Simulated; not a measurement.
# HgH₂: crystal structure

HgH₂ in the trigonal space group P3̄m1, with a = 3.269 Å and c = 5.343 Å. This is the relaxed structure, by PBE.

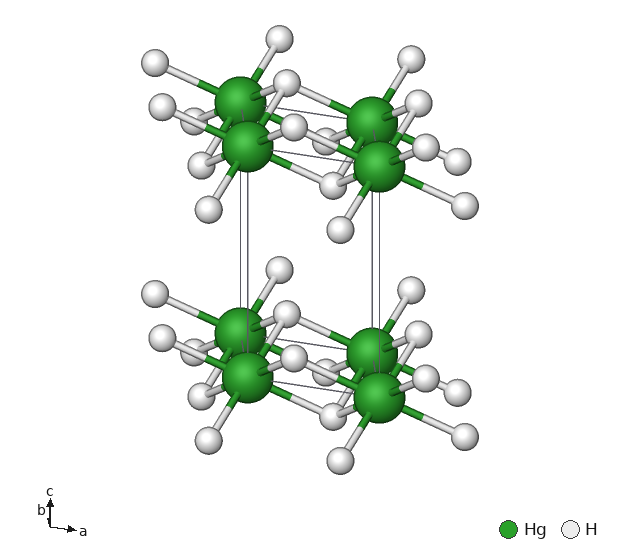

The frame is the conventional cell. Atoms beyond the cell are drawn where they complete the neighbours of those inside.

## Read from the plot

1. How many H atoms surround each Hg, and how far away?
2. And seen from H: to which atoms is it bound?
3. Which formula do these two numbers give?

## Answers

1. Six H, 2.11 Å away.
2. To three Hg.
3. Each Hg has 6 bonds to H and each H has 3 to Hg, so there are 6/3 = 2 H for each Hg: HgH₂.

The structure was constructed for the calculation and doesn't come from an experiment.

The run (cell relaxation, PBE, HgH2, 3 atoms, k-mesh 12×12×8, cutoff 420 eV) took 4.6 s on 4 threads of Intel Xeon Platinum 8488C (Sapphire Rapids), shared host.
